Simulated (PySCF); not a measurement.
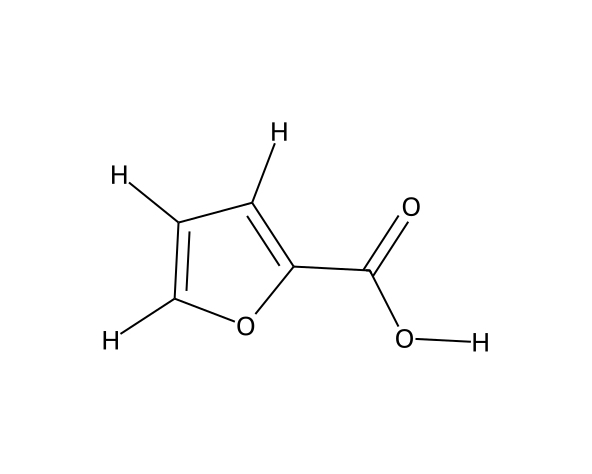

The geometry was computed by an optimisation with GFN2-xTB. No frequency run is at hand to confirm it as a minimum. Method: CAM-B3LYP/def2-SVPD, gas phase (PySCF 2.14.0). Excitations: vertical, linear response.

What is the dipole moment?

2.26 D.

Estimate the HOMO energy (Kohn–Sham orbital).

−8.50 eV.

What is the mean static polarisability?

68.5 bohr³.

Give the lowest vertical singlet excitation at this level.

5.33 eV.

The TDDFT CAM-B3LYP/def2-SVPD run behind this (12 atoms in its input) took 24 s of wall time on one thread (processor not recorded).
